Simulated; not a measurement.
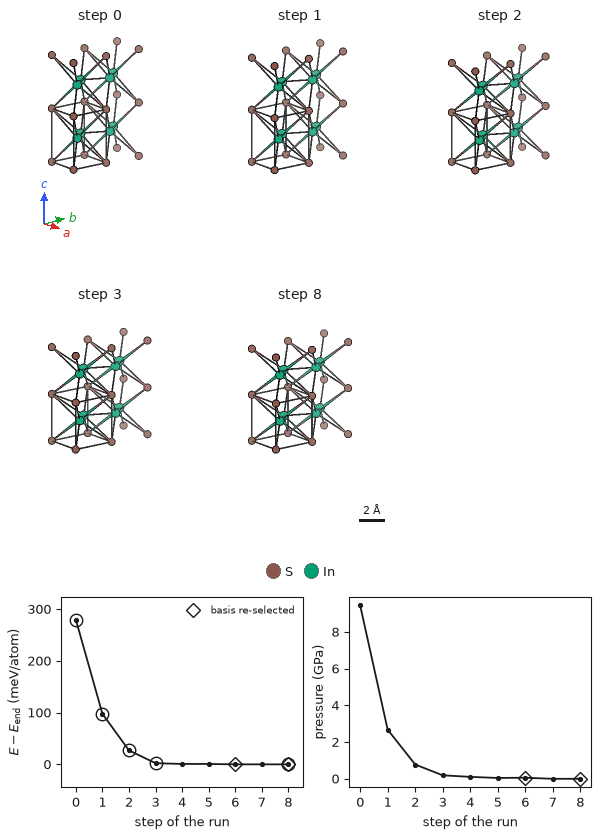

Frames of a relaxation of a crystal of In2S (a generated structure, set up in P6/mmm), marked on the history of the run. Style: ball-and-stick. Shown: the cell of the calculation, repeated 1 × 2 × 2 with one cell outlined, slightly off an axis.

The start is a swapped structure.

These are results of DFT, PAW plane waves, r2SCAN, not measurements. (plane-wave cutoff 500 eV; k-point mesh 9 × 9 × 8; occupations fermi dirac; smearing width 0.1 eV; no spin polarisation; cell and atoms relaxed; force threshold 0.03 eV/Å; at most 40 steps)

Q: What happens along the run?

A: The energy falls by 279 meV per atom in 6 accepted moves (8 points after the start). All forces vanish by symmetry, so only the cell relaxes. The pressure goes from 9.44 to 0.00 GPa. At 2 points the geometry stayed and the basis and grid were re-selected for the new cell (energy shift of 0.7 meV per atom at most each time). The atoms keep their places relative to the cell (all moves are under 0.005 Å). Cell: a = b 4.415 → 4.892 Å (+10.8 %), c 4.361 → 3.763 Å (−13.7 %). Volume +5.9 %. Some distances before and after: In–In 2.549 → 2.825 Å, In–S 3.355 → 3.394 Å. The space group stays P6/mmm (No. 191). From step 0 to 1: volume +7.3 %, energy −182 meV per atom. From step 1 to 2: volume +0.6 %, energy −70.6 meV per atom. From step 2 to 3: volume −1.5 %, energy −24.7 meV per atom. From step 3 to 8: volume −0.3 %, energy −2.2 meV per atom.

Timing: the run behind this (3 atoms in its input) took 2.3 min of wall time on 2 threads (processor not recorded). Command: `dft run input.yaml --threads 2 --pin off --max-ram 2560MiB --backend cpu --events-out ev --progress --plain --runs-dir out`. The program was a development build.
